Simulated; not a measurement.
# B2Ru: one candidate of a structure search, part 3 of 3

The task: take a trial cell of B2Ru to zero force and stress.

DFT PBE, scalar-relativistic, plane waves, PAW. The steps go on from the part before.

## (4) Spin check on a coarse mesh

The input, input.yaml:

```yaml
crystal:
  lattice:
    - [3.4146239648, 0.0, 0.0]
    - [0.0, 3.4146239648, 0.0]
    - [0.0, 0.0, 2.6755115606]
  atoms:
    - { symbol: B, position: [0.5, 0.0, 0.0] }
    - { symbol: B, position: [0.0, 0.5, 0.0] }
    - { symbol: Ru, position: [0.0, 0.0, 0.5], spin: 1.0 }
basis:
  ecutwfc: 420
kpoints:
  mp_grid: { grid: [6, 6, 6] }
hamiltonian:
  xc: pbe
scf:
  occupations: { method: gaussian, width: 0.1 }
  lower_state_search: "off"
output:
  forces: true
  stress: true
  eigenvalues: true
  populations: true
magnetization:
  spin_polarized: true
```

Started as:

```sh
$ dft run input.yaml --threads 1 --pin off --max-ram 2560MiB --backend cpu --events-out ev --progress --plain --runs-dir out
```

The program printed (excerpt; [...] marks lines left out):

```text
[...]
SCF converged after 16 iterations
Magnetization: -0.0000 μB (11.0000 up, 11.0000 down)
Absolute magnetization: 0.0000 μB (∫|ρ↑−ρ↓|, with the PAW one-centre terms)
Spin contamination: 0.0000 ħ² per cell (⟨S²⟩ above its minimum at these occupations)
[...]
  P = ⅓ Tr σ = -0.4902 GPa (-4.902 kbar)
--- Band table (eV; the first three rows and the last of 80) ---
  k-point 0 ↑: bands = ["-58.4264", "-28.3992", "-28.3789", "-28.3789", "2.5062", "7.7029", "9.4899", "12.3680", "12.3680", "12.9425", "13.5592", "13.5592", "17.5604", "20.1465", "20.1465", "20.5930"]
[...]
--- Löwdin populations: 3 sites ---
  site symbol       q [e]    m [muB]
     0      B      3.2178    -0.0000
     1      B      3.2178    -0.0000
     2     Ru     15.5105    -0.0000
  spilling = 0.002452 (of n_electrons = 22.000000)
```

Run time: 12 s. Hardware: 1 thread of Intel Xeon at 2.50GHz (Skylake/Cascade Lake), shared host; peak memory 0.33 GiB.

Site by site:

```csv
atom,Löwdin electrons
B1,3.22
B2,3.22
Ru3,15.51
```

The same cell is solved with trial moments on Ru. The largest site moment that stays is 0.00 μB and the cell's total 0.00 μB. The workflow keeps spin only above 0.25 μB on a site, so the next run goes without spin.

## (5) Relaxation on the finer mesh

The end of the coarse run is made exact in the group found at a tolerance of 0.06 Å and reduced to its primitive cell, now 3 atoms.

The input, input.yaml:

```yaml
crystal:
  lattice:
    - [3.4146239648, 0.0, 0.0]
    - [0.0, 3.4146239648, 0.0]
    - [0.0, 0.0, 2.6755115606]
  atoms:
    - { symbol: B, position: [0.5, 0.0, 0.0] }
    - { symbol: B, position: [0.0, 0.5, 0.0] }
    - { symbol: Ru, position: [0.0, 0.0, 0.5] }
basis:
  ecutwfc: 420
kpoints:
  mp_grid: { grid: [14, 14, 18] }
hamiltonian:
  xc: pbe
scf:
  occupations: { method: gaussian, width: 0.1 }
output:
  forces: true
  stress: true
  eigenvalues: true
  write_density: true
  write_potential: true
  elf: true
  volumetric_format: npy
relax:
  adjacent_minimum: "off"
  f_tol: 0.01
  max_steps: 80
  cell: { stress_tol: 0.05 }
```

Started as:

```sh
$ dft run input.yaml --threads 1 --pin off --max-ram 2560MiB --backend cpu --events-out ev --progress --plain --runs-dir out
```

The program printed (excerpt; [...] marks lines left out):

```text
Warning: RAYON_NUM_THREADS=1 ignored (pool sized by the plan → 1); use --threads N
[...]
[... 4 set-up lines as earlier in the session ...]
[...]
Crystal: 3 atoms, lattice volume = 31.196 Å³
[...]
  F+E_penalty+E_count = -6189.16126354 eV   max|allowed force component| = 7.889e-31 eV/Å   (the final SCF, on the basis selected at the relaxed cell)
  cell:  # Å, volume = 31.1126 Å³
    - [3.4044160602148006, 1.2730255966069628e-34, 0.0]
    - [1.2730255966069628e-34, 3.4044160602148006, 0.0]
    - [0.0, 0.0, 2.684425703354473]
  atoms:
    - { symbol: B, position: [0.5, 1.7671651099580174e-36, 0.0] }
    - { symbol: B, position: [1.881946571853496e-35, 0.5, 0.0] }
    - { symbol: Ru, position: [-9.327139047589091e-36, -9.126288970866796e-39, 0.5] }
```

It took 2.2 min on 1 thread of Intel Xeon at 2.50GHz (Skylake/Cascade Lake), shared host; peak memory 0.48 GiB.

Relaxation path:

```
step  E - E(step 1) (eV/cell)  largest force component (eV/Å)  pressure (GPa)  volume (Å³)
   1                   0.0000                          0.0000           -0.22        31.20
   2                  -0.0007                          0.0000           -0.21        31.14
   3                  -0.0007                          0.0000            0.06        31.10
   4                  -0.0007                          0.0000            0.00        31.11
   5                  -0.0006                          0.0000            0.00        31.11
```

Step 1 is the start. Step 5 repeats the geometry before it on a plane-wave basis chosen anew for that cell, so its energy need not be comparable with the rows above.

|  | before | after | change |
| --- | --- | --- | --- |
| a (Å) | 3.415 | 3.404 | -0.3 % |
| b (Å) | 3.415 | 3.404 | -0.3 % |
| c (Å) | 2.676 | 2.684 | +0.3 % |
| volume (Å³/atom) | 10.40 | 10.37 | -0.3 % |
| shortest distance (Å) | 2.169 | 2.168 | -0.1 % |
| space group (0.01 Å) | P4/mmm | P4/mmm | same |

The run keeps the 16 symmetry operations of the start, so it could not have lowered the symmetry.

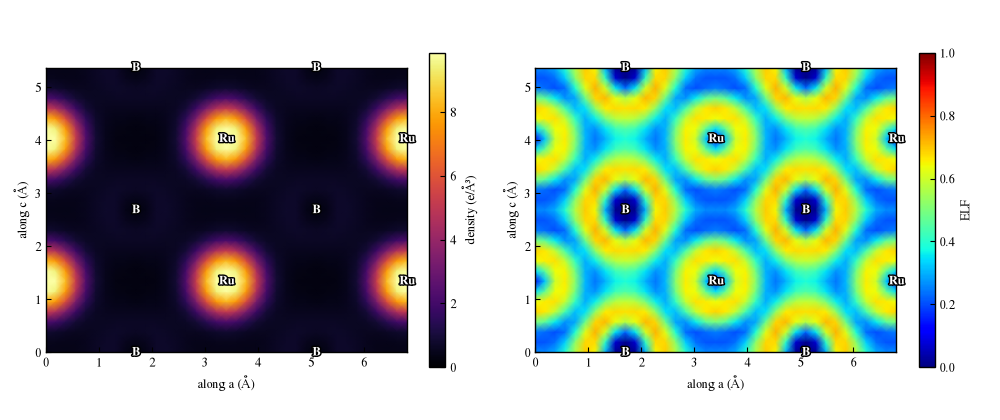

Density (left) and ELF (right) in a lattice plane of the grid's cell (edges 3.40 and 2.68 Å, at 0.000 of the third edge), which holds B and Ru. Only atoms in the plane are labelled. Both are smooth fields of the valence electrons: close to the nuclei they are not physical.

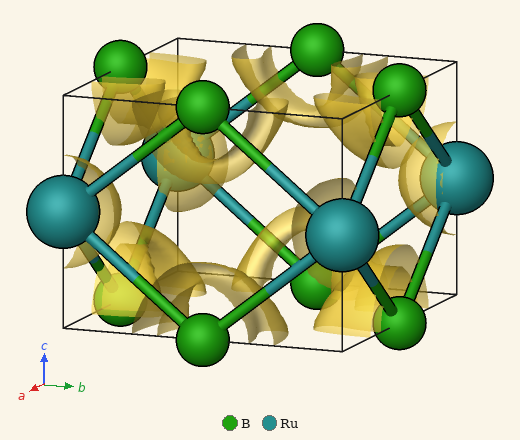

Surface of ELF = 0.63, drawn in one cell.

The highest ELF values outside the cores: 0.72 in the shell around B, 0.7 Å from B; 0.69 beside B, off the lines to its neighbours, 0.8 Å from B.

## (6) Summary of results

This closing draws on all 3 parts. Changes of volume or cell count from the first structure of part 1.

| quantity | value |
| --- | --- |
| symmetry at the end (tolerance 0.05 Å) | space group P4/mmm (No. 123) |
| conventional cell | a = 3.404 Å, b = 3.404 Å, c = 2.684 Å, α = 90.00°, β = 90.00°, γ = 90.00° |
| volume | 10.37 Å³/atom |
| energy over the elements | +0.45 eV/atom |
| gap on the mesh | none (metal) |

In words: The symmetry goes from space group I4/mcm (No. 140) to space group P4/mmm (No. 123), and the volume per atom shrinks by 2.4 % from the first guess. The formation energy is positive, so the separate elements lie lower. No finished test with a distortion of lower symmetry is shown, so the end may be a saddle point. Other magnetic orders were not searched.
